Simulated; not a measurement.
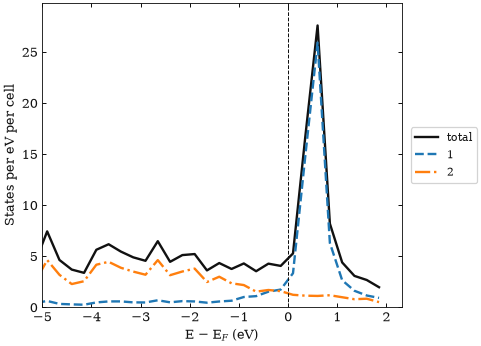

Density of states. Energies are counted from the Fermi level. The partial curves are projected on Löwdin-orthogonalised atomic shells.

Structure: CeSi₂Rh₂, space group P1 (No. 1), 5 atoms in the cell.

Method: DFT with PBE, PAW plane waves, spin-polarised, 5×5×4 k mesh, Fermi-Dirac smearing of 0.1 eV.

Question: The numbered curves are projections. Which is which? The candidates: Ce, Rh.

Answer: 1 is Ce; 2 is Rh.

Question: What is the density of states at the Fermi level?

Answer: It is a metal. The density of states at the Fermi level isn't well fixed here: it changes fast, and within 0.3 eV it runs from 4.1 to 14 per eV and cell.

The run may have settled in a state above the lowest, so this need not be the ground state. The structure was built from a prototype or by substitution, so it need not be a known phase. The cell is at 15 GPa in this functional.

Timing: the run behind this (5 atoms in its input) took 2.6 min of wall time on one thread (processor not recorded). The program was a development build.
